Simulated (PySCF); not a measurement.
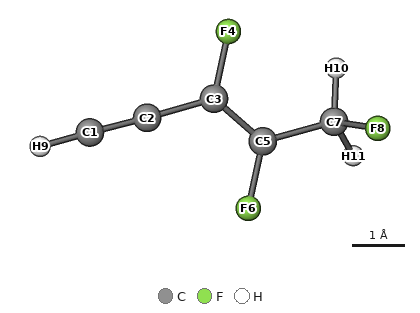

The input geometry (ball-and-stick view, seen at a tilt; atoms are numbered from 1 in the order of the input). Bond lengths as drawn: C–C 1.20 to 1.50 Å, C–F 1.35 to 1.38 Å and C–H 1.05 to 1.09 Å.

## C5H3F3: spin–spin coupling calculation

The run: spin–spin coupling calculation of C5H3F3. Method and program: PBE0/pcSseg-0 indirect spin-spin coupling, non-relativistic, IEF-PCM chloroform (PySCF 2.14.0).

The geometry comes from this level: GFN2-xTB. It belongs to a series of runs on one base structure; here: solvent chloroform; PBE0/pcSseg-0; grid level 3. Figures and captions count atoms from 1; the log counts them from 0 in places.

**Input file**
```
{"job": {"kind": "j", "xc": "PBE0", "basis": "pcSseg-0", "solvent": "chloroform", "grid": 3}, "charge": 0, "multiplicity": 1}
C      3.057181    -0.144509    -0.114053
C      1.873397    -0.200812     0.079269
C      0.490276    -0.280048     0.341621
F      0.142077    -0.883851     1.493929
C     -0.480697     0.175122    -0.461632
F     -0.140199     0.755959    -1.626863
C     -1.949862     0.107305    -0.186707
F     -2.389395     1.262290     0.419758
H      4.087908    -0.085657    -0.302668
H     -2.179771    -0.715860     0.496576
H     -2.505493     0.012732    -1.125273
```

The first line tells a small driver script what to run in PySCF; the rest is the geometry in Å.

Launch command:
```bash
OMP_NUM_THREADS=1 python <driver script> task.json out
```

**The program's output**
```
coarse grid: 10552 points
cycle   1  E = -490.1094764633  dE =  1.227e+00  |g| = 6.879e-01  |ddm| = 3.753e+00
cycle   2  E = -489.9991264493  dE =  1.104e-01  |g| = 1.074e+00  |ddm| = 1.923e+00
cycle   3  E = -490.2009665472  dE = -2.018e-01  |g| = 9.422e-02  |ddm| = 1.108e+00
cycle   4  E = -490.2020678169  dE = -1.101e-03  |g| = 6.414e-02  |ddm| = 1.278e-01
cycle   5  E = -490.2030260499  dE = -9.582e-04  |g| = 1.500e-02  |ddm| = 5.735e-02
cycle   6  E = -490.2030753384  dE = -4.929e-05  |g| = 2.441e-03  |ddm| = 1.497e-02
cycle   7  E = -490.2030764423  dE = -1.104e-06  |g| = 1.198e-03  |ddm| = 3.790e-03
final grid: 142800 points
cycle   8  E = -490.1151650494  dE = -1.972e-05  |g| = 3.990e-03  |ddm| = 1.861e-02
cycle   9  E = -490.1151642843  dE =  7.651e-07  |g| = 4.250e-03  |ddm| = 9.001e-03
cycle  10  E = -490.1151685883  dE = -4.304e-06  |g| = 1.169e-03  |ddm| = 5.660e-03
cycle  11  E = -490.1151689037  dE = -3.154e-07  |g| = 1.425e-04  |ddm| = 1.249e-03
cycle  12  E = -490.1151689065  dE = -2.840e-09  |g| = 9.553e-05  |ddm| = 1.928e-04
cycle  13  E = -490.1151689086  dE = -2.050e-09  |g| = 2.875e-05  |ddm| = 9.777e-05
cycle  14  E = -490.1151689088  dE = -2.045e-10  |g| = 3.170e-06  |ddm| = 2.929e-05
```

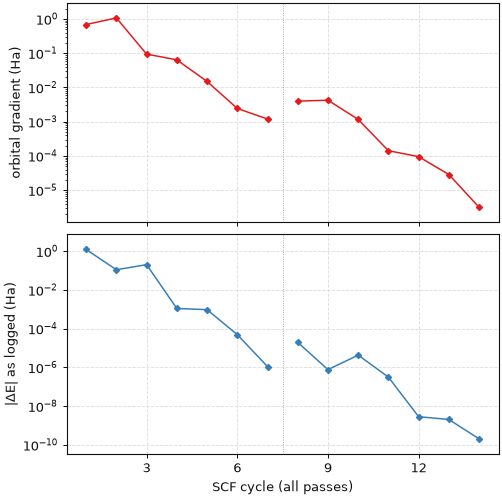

Convergence of the self-consistent field: orbital gradient and size of the energy change against the SCF cycle. The dotted line marks the change from a coarse to the final integration grid. The first 7 cycles use a coarse grid, the final grid takes over at cycle 8, and the field converges after 14 cycles in all.

```
converged SCF energy = -490.1151689088

Indirect spin-spin couplings (Hz)
  i      j    bonds     total        FC       PSO       DSO        SD
  0 C    1 C    1    370.958   363.699     7.128     0.131         -
  0 C    2 C    2      3.200     3.372    -0.072    -0.099         -
  0 C    3 F    3      5.488    11.772    -0.362    -0.288    -5.634
  0 C    4 C    3     14.488    15.644    -1.093    -0.064         -
  0 C    5 F    4     43.890    24.688     8.224    -0.096    11.074
  0 C    6 C    4     -1.379    -1.328     0.012    -0.064         -
  0 C    7 F    5     17.086    16.689     0.051    -0.192     0.537
  0 C    8 H    1    267.057   268.213    -1.700     0.543         -
  0 C    9 H    5      0.271     0.431     0.096    -0.256         -
  0 C   10 H    5      1.135     1.289     0.103    -0.257         -
  1 C    2 C    1    228.065   230.301    -2.577     0.341         -
  1 C    3 F    2     81.965    83.091    -4.032     0.024     2.881
  1 C    4 C    2     -9.002    -9.357     0.324     0.031         -
  1 C    5 F    3    -34.176   -27.512    -2.423     0.161    -4.403
  1 C    6 C    3      6.139     6.128     0.063    -0.052         -
  1 C    7 F    4    -19.880   -20.119     0.318    -0.162     0.084
  1 C    8 H    2     29.249    25.803     4.563    -1.117         -
  1 C    9 H    4     -0.937    -0.847     0.133    -0.223         -
  1 C   10 H    4     -0.535    -0.407     0.143    -0.270         -
  2 C    3 F    1   -438.726  -441.440     2.385     1.195    -0.865
  2 C    4 C    1    232.296   241.190    -9.292     0.398         -
  2 C    5 F    2    123.534   117.898   -14.726     0.070    20.292
  2 C    6 C    2      5.330     5.222     0.072     0.036         -
  2 C    7 F    3     33.584    34.072    -1.462    -0.050     1.025
  2 C    8 H    3      8.431     8.806     0.016    -0.391         -
  2 C    9 H    3      1.503     1.643    -0.287     0.148         -
  2 C   10 H    3      4.448     4.557     0.221    -0.329         -
  3 F    4 C    2    136.053   131.602   -15.094     0.079    19.466
  3 F    5 F    3   -140.501    19.957  -207.385    -1.385    48.312
  3 F    6 C    3     -5.974    -4.369    -1.839     0.148     0.086
  3 F    7 F    4     52.942    54.865    -6.758    -0.129     4.964
  3 F    8 H    4     -2.150    -2.680     0.830    -1.153     0.854
  3 F    9 H    4      5.026     4.748    -0.875     1.403    -0.249
  3 F   10 H    4      7.685     8.308     0.666    -1.160    -0.129
  4 C    5 F    1   -501.707  -489.703    -6.425     1.203    -6.781
  4 C    6 C    1    121.217   122.465    -1.602     0.355         -
  4 C    7 F    2     26.373    31.003    -4.167     0.201    -0.663
  4 C    8 H    4     -5.537    -4.984    -0.284    -0.269         -
  4 C    9 H    2     -0.174    -0.190    -0.167     0.183         -
  4 C   10 H    2    -12.089   -12.114    -0.116     0.141         -
  5 F    6 C    2     66.165    64.178    -0.130     0.058     2.059
  5 F    7 F    3    -85.242   -47.190   -24.430    -0.374   -13.249
  5 F    8 H    5     -7.133    -8.144     1.723    -0.624    -0.088
  5 F    9 H    3     33.371    34.463     0.608    -1.699    -0.002
  5 F   10 H    3     11.251    10.449     0.783     0.457    -0.438
  6 C    7 F    1   -279.916  -347.495    42.353     0.973    24.253
  6 C    8 H    5      0.541     0.684     0.083    -0.226         -
  6 C    9 H    1    165.031   163.566     0.248     1.217         -
  6 C   10 H    1    168.586   167.168     0.220     1.198         -
  7 F    8 H    6     -5.558    -5.585     0.302    -0.693     0.418
  7 F    9 H    2     66.280    59.545    11.312    -0.645    -3.931
  7 F   10 H    2     65.390    58.230    11.814    -0.710    -3.943
  8 H    9 H    6     -0.764    -0.165     0.300    -0.898         -
  8 H   10 H    6     -0.955    -0.384     0.303    -0.874         -
  9 H   10 H    2    -12.585   -11.712     0.940    -1.813         -
```

**Results in brief**

- outcome: converged
- total energy: −490.115169 hartree
- HOMO: −7.52 eV
- LUMO: −1.52 eV
- dipole moment: 2.39 D
- hardware: 1 CPU thread, shared host
- wall time: 19 s
- peak memory: 0.57 GiB

Settings chosen away from the usual ones: solvent chloroform; PBE0/pcSseg-0; grid level 3.

Hardware used: one thread of Arm Neoverse N1. The machine was shared with other jobs.
